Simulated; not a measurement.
# BiN (built on the sites of a database entry of SbAs), mode at q = (0, -0.5, -0.5) of 178.3i cm⁻¹, pattern of space group no. 129: energy from the parent against largest atomic shift, fitted and tested on a withheld row

System: BiN (built on the sites of a database entry of SbAs), mode at q = (0, -0.5, -0.5) of 178.3i cm⁻¹, pattern of space group no. 129, 2 Bi and 2 N in the cell. Cell as run: a = 3.664, b = 3.664, c = 5.181 Å, angles 90.0, 90.0, 90.0°, 4 atoms. From the study “BiN (built on the sites of a database entry of SbAs): following an unstable mode”.

Method: DFT RPBE, scalar-relativistic, plane waves, PAW. Settings shared by all rows: cutoff 420 eV. Each path keeps the symmetry of its pattern, so a lower phase may lie along a pattern not tried. Spin-orbit coupling is left out, which can matter for the heavy elements here. A phonon run warned that its eigensolver left some bands unconverged in a pass. The starting cell was built on a prototype and not taken from a measurement, so the phase need not exist.

Results; the value marked ? is withheld:

```
largest atomic shift (Å)  energy from the parent (meV/atom)
                       0                               0.00
                    0.04                              -0.63
                    0.08                              -2.02
                    0.14                              -7.77
                    0.22                                  ?
                    0.32                             -24.95
                    0.45                              35.10
```

**Question.** Fit the rows given and predict the energy from the parent at largest atomic shift = 0.22 Å.

**Law.** Measured from the parent, where it is zero, the energy is expanded in even powers of the amplitude, as for a mode whose two signs are alike. In symbols, E = c2 u² + c4 u⁴ + c6 u⁶, with energy from the parent in meV/atom.

**Fit.** Least squares on 5 rows gives c2 = -393.215, c4 = 90.7901 and c6 = 13367.9.

```
largest atomic shift (Å)  computed      fit  computed − fit
                    0.04     -0.63   -0.629          -0.001
                    0.08     -2.02   -2.509           0.489
                    0.14     -7.77   -7.571          -0.199
                    0.32    -24.95  -24.960           0.010
                    0.45     35.10   35.101          -0.001
```

The quadratic term is negative, so the parent is unstable along this mode; the fit's minimum lies at u = 0.311 Å, 25.1 meV/atom down.

**Prediction.** At largest atomic shift = 0.22 Å the law predicts -17.303 meV/atom. The computed value is -17.40 meV/atom, 0.097 below the prediction (0.6 % of it). The row lies between fitted rows, so this is an interpolation. The miss is smaller than the rms residual of the fit, 0.236.

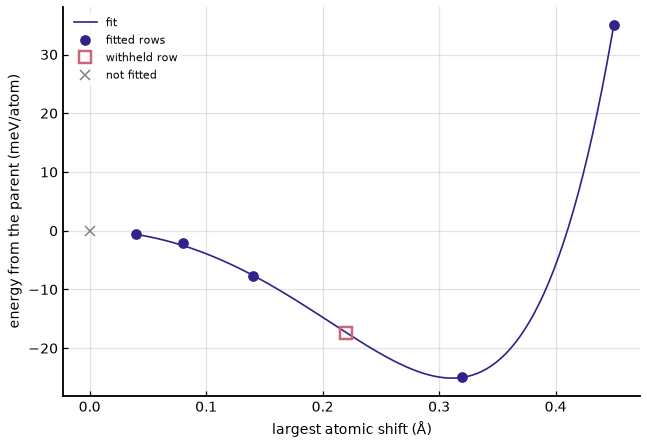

The rows, the fitted law and the withheld row.

Wall times in the study that this comes from, which may hold more runs than are used here (RPBE, BiN, cutoff 420 eV), all on 4 threads of Arm Neoverse V2, shared host:

| run | atoms | k-mesh | q-mesh | runs | wall time |
| --- | --- | --- | --- | --- | --- |
| SCF | 2 | 6×6×6 | – | 1 | 0.47 s |
| cell relaxation | 2 | 6×6×6 | – | 1 | 2.5 s |
| cell relaxation | 2 | 9×9×9 | – | 1 | 3 s |
| cell relaxation | 2 | 10×10×10 | – | 2 | 2.1 to 3.3 s each |
| cell relaxation | 2 | 12×12×12 | – | 7 | 5.8 to 85 s each |
| DFPT phonons | 2 | 12×12×12 | – | 3 | 21 to 89 s each |
| DFPT phonons | 2 | 12×12×12 | 4×4×4 | 1 | 12 min |
| SCF | 2 | 12×12×12 | – | 24 | 1.2 to 8.2 s each |
| DFPT phonons and Raman tensors | 2 | 10×10×10 | – | 1 | 6.5 min |
| SCF | 4 | 8×8×6 | – | 8 | 2.5 to 3.8 s each |

[Logs are printed without paths, hosts, clocks, repeated set-up lines and the standing remarks that a program may print on its own settings, such as how far it seeks lower states.]

[Hosts, paths, dates, database ids (printed as entryN), source tags and the programs' standing remarks are cut or masked in the printed files.]
